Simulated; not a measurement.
CH7BO2Si

The calculation's input:

```
crystal:
  periodic: [false, false, false]
  atoms:
    - { symbol: O, position_ang: [-1.4194, 1.8348, 1.1676] }
    - { symbol: C, position_ang: [-0.6205, 0.7753, 1.0181] }
    - { symbol: B, position_ang: [-0.1556, 0.6834, -0.5028] }
    - { symbol: O, position_ang: [-0.3756, -0.4787, -1.3073] }
    - { symbol: Si, position_ang: [-1.83658, -0.38524, -2.12243] }
    - { symbol: H, position_ang: [-1.7414, 1.9136, 2.1083] }
    - { symbol: H, position_ang: [0.2974, 0.8988, 1.6819] }
    - { symbol: H, position_ang: [-1.1176, -0.139, 1.2822] }
    - { symbol: H, position_ang: [0.4562, 1.6107, -0.9326] }
    - { symbol: H, position_ang: [-2.91352, -0.28997, -1.13744] }
    - { symbol: H, position_ang: [-1.84817, 0.85457, -2.97718] }
    - { symbol: H, position_ang: [-2.04407, -1.52421, -2.97238] }
basis:
  gaussian: { orbitals: def2-SVP }
hamiltonian:
  xc: pbe0
relax:
  f_tol: 0.015
  max_steps: 40
output:
  orbitals: {}
```

Command:

```sh
dft run input.yaml --threads 2 --pin off --max-ram 3072MiB --backend cpu --events-out ev --progress --plain --runs-dir out
```

The fields are those of the relaxed geometry.

These are results of RKS PBE0/def2-SVP, not measurements.

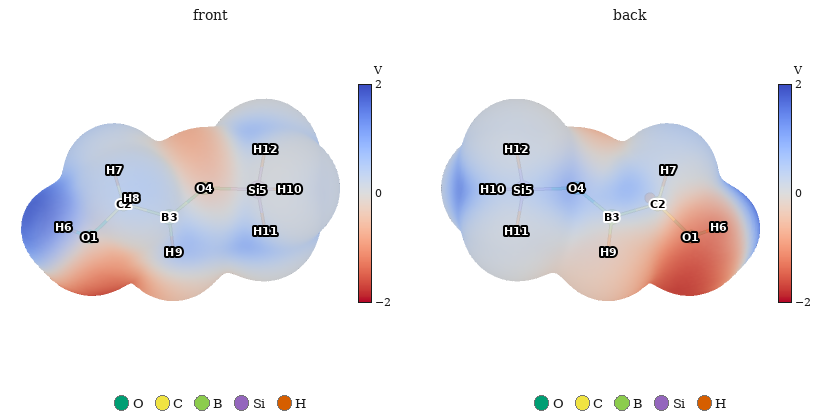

Figure 1. The molecular electrostatic potential painted on the density surface at 0.001 e/bohr³, seen from the front and from behind; the colour scale runs from red (negative) to blue (positive).

**Describe the electrostatic potential map.**

The most negative region (about −1.7 V) lies over O1, the most positive (about +1.7 V) over H6. O1 is a likely acceptor of a hydrogen bond.

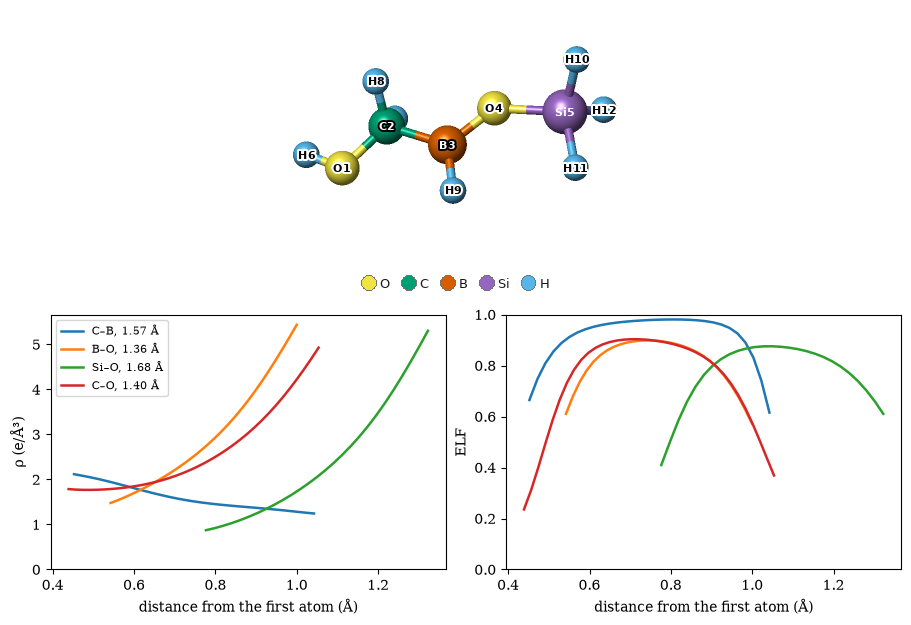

Figure 2. Electron density and electron localisation function along straight lines between neighbouring atoms. The curves leave out the atomic cores. The structure is drawn too.

**What kind of bonding do the profiles show?**

C–B (1.57 Å): ρ is about 1.5 e/Å³ halfway; the ELF peaks at about 1 between the atoms; a shared electron pair.
B–O (1.36 Å): ρ at the midpoint is about 2.1 e/Å³; the ELF peaks at about 0.90 between the atoms; a shared but strongly polarised pair.
Si–O (1.68 Å): ρ at the midpoint is about 1 e/Å³; the ELF peaks at about 0.90 between the atoms; a shared but strongly polarised pair.
C–O (1.40 Å): ρ is about 2.1 e/Å³ halfway, with its minimum of 1.8 e/Å³ about 0.5 Å from C; the ELF peaks at about 0.90 between the atoms; a shared but strongly polarised pair.

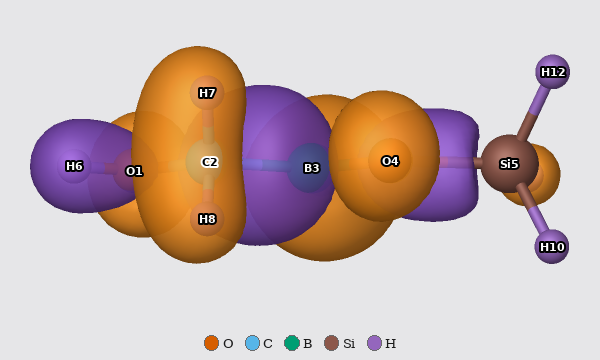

Figure 3. The HOMO−1 at ±0.08 Å⁻³ᐟ² (orange and purple are the two phases), seen from one side.

**What is the character of this orbital?**

It lies mainly on C2 (about 25 %), B3 (about 20 %), O4 (about 15 %), H9 (about 15 %) and O1 (about 10 %). Its energy is −7.96 eV.

The PBE0/def2-SVP relaxation behind this (12 atoms in its input) needed 65 s (wall time) on 2 threads of Arm Neoverse V1, with a peak memory of 0.23 GiB. The host was shared with other jobs. The program was a development build.
